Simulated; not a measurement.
## Single-point calculation of AlH$_{2}$O (charge −1)

AlH$_{2}$O, charge −1, computed with SVWN5/def2-TZVPP, RKS.

The geometry was optimised with B3LYP/def2-SVP.

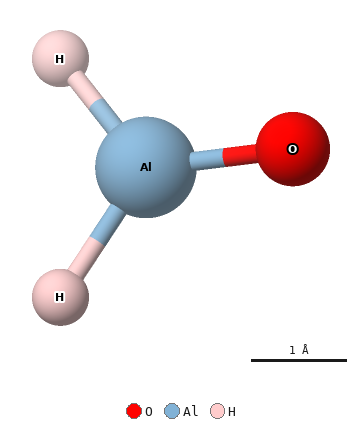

Figure 1. The input geometry (ball-and-stick view, seen at a tilt). Sticks mark near contacts. Bond lengths as drawn: Al–H 1.64 Å and Al–O 1.65 Å.

### Key numbers

```csv
quantity,value
outcome,converged
total energy,−317.335053 hartree
basis functions,101
SCF solution under orbital rotations,stable
hardware,"1 thread of Arm Neoverse V2, 128 GiB of memory available, shared host"
wall time,0.56 s
peak memory,0.089 GiB
```

### Input
```yaml
crystal:
  periodic: [false, false, false]
  atoms:
    - {symbol: O, position_ang: [0.064469, -0.893955, 1.465226]}
    - {symbol: Al, position_ang: [0.016727, -0.050426, 0.051662]}
    - {symbol: H, position_ang: [-1.085307, -0.257502, -1.149782]}
    - {symbol: H, position_ang: [1.059511, 1.141483, -0.387405]}
basis:
  gaussian:
    orbitals: def2-TZVPP
total_charge: -1
hamiltonian:
  xc: {name: SVWN5}
```

Launched with:
```bash
dft run molecule.yaml --threads 1 --pin off --max-ram 3480MiB --events-out events.jsonl --progress --plain --runs-dir runs
```

### Output
```
Functional definition: SVWN5
  name "SVWN5"
  exchange = slater_x
  correlation = vwn5_c
538 factors; their error is unknown
mean field evaluation 1: about -8634.2896 eV, gradient 1.7e1 eV
mean field evaluation 2: about -8632.3863 eV, gradient 3.7e1 eV
mean field evaluation 4: about -8635.1292 eV, gradient 1.2e0 eV
mean field evaluation 8: about -8635.1267 eV, gradient 2.3e-2 eV
mean field -8635.12667198 eV, -317.3350520961 hartree, gradient 1.3e-5 eV, S^2 0.000000; 0 other end points of the search recorded, 0 dependent functions left out
reference -8635.12670570 eV, -317.3350533353 hartree; 12, 12 occupied and 89, 89 virtual orbitals, 538 factors
Total energy: -8635.12670570 eV, -317.3350533353 hartree
```
